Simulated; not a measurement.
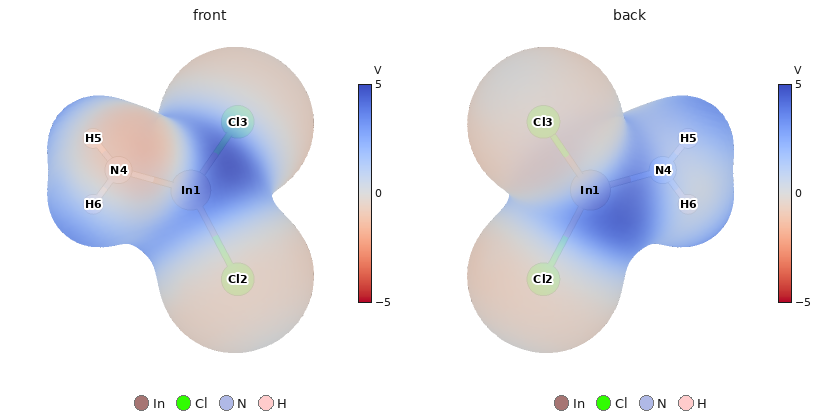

*Cl₂H₂InN. The molecular electrostatic potential painted on the density surface at 0.004 e/bohr³, seen from the front and from behind; red is negative and blue positive.*

Geometry: PBE0-D4/def2-SVP; core potentials replace the inner electrons of In.

Theory: RKS PBE0-D4/def2-TZVP.

Input file:

```
crystal:
  periodic: [false, false, false]
  atoms:
    - {symbol: In, position_ang: [0.303434, 0.684264, 0.052747]}
    - {symbol: Cl, position_ang: [2.606735, 0.996253, 0.268553]}
    - {symbol: Cl, position_ang: [-1.001477, 2.617747, -0.036915]}
    - {symbol: N, position_ang: [-0.528233, -1.146638, 0.149752]}
    - {symbol: H, position_ang: [-1.445371, -1.236240, -0.280890]}
    - {symbol: H, position_ang: [0.064921, -1.915386, -0.153237]}
basis:
  gaussian: {orbitals: def2-TZVP, initial_orbitals: start.molden}
hamiltonian: {xc: pbe0, dispersion: d4}
scf: {omitted_lower_state_checks: [starts]}
output: {forces: true, orbitals: {seedname: orbitals}}
```

Command:

```sh
dft run in.yaml --threads 4 --pin off --events-out ev --progress --plain --max-ram 3916MiB
```

Q: Describe the electrostatic potential map.

A: The most negative region (about −1.3 V, or −30 kcal/mol for a unit charge) lies over N4, the most positive (about +4.5 V, or +104 kcal/mol for a unit charge) over In1. N4 is a likely acceptor of a hydrogen bond.

Timing: the PBE0-D4/def2-TZVP single point behind this (6 atoms in its input) took 2.6 s of wall time on 4 threads of Arm Neoverse V2. The host was shared with other jobs. The program was a development build.
